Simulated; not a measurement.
# Where in k electrons pass: Rh(111) with the stacking steps - -

Electrons pass Rh(111) with the stacking steps - - along the stacking direction (PBE). Each point is one wave vector in the plane, which is kept on the way through; one spin is counted, at the Fermi level. The mesh has 18 × 18 points. The atoms stand where they were built, without relaxation.

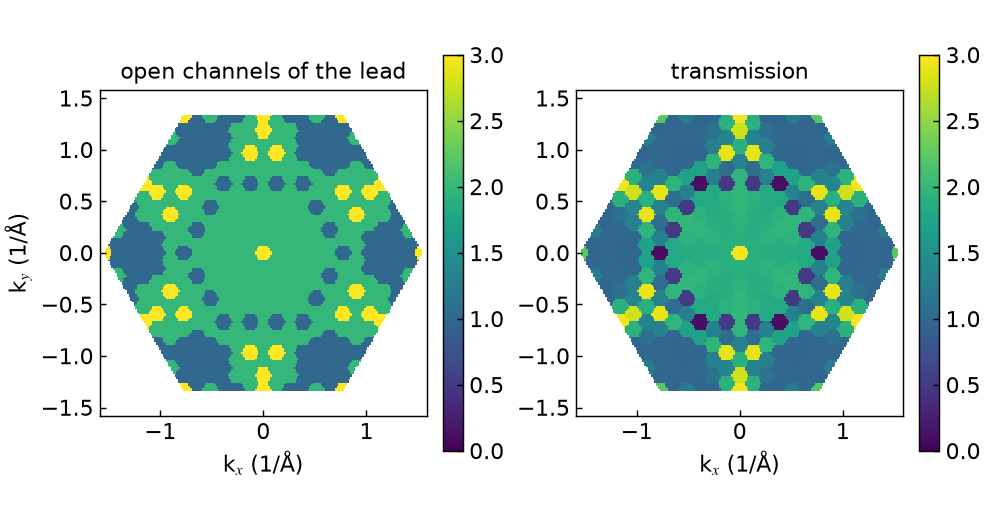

Averaged over the zone the lead offers 1.74 channels a cell and 1.5 pass, 85 %.

Unless a measurement is named, the values are calculated.

Cost of the run (SCF and transmission, PBE, Rh, 16 atoms, k-mesh 10×10×1, cutoff 420 eV): 1.9 min of wall time on 4 threads of Arm Neoverse V1, shared host.
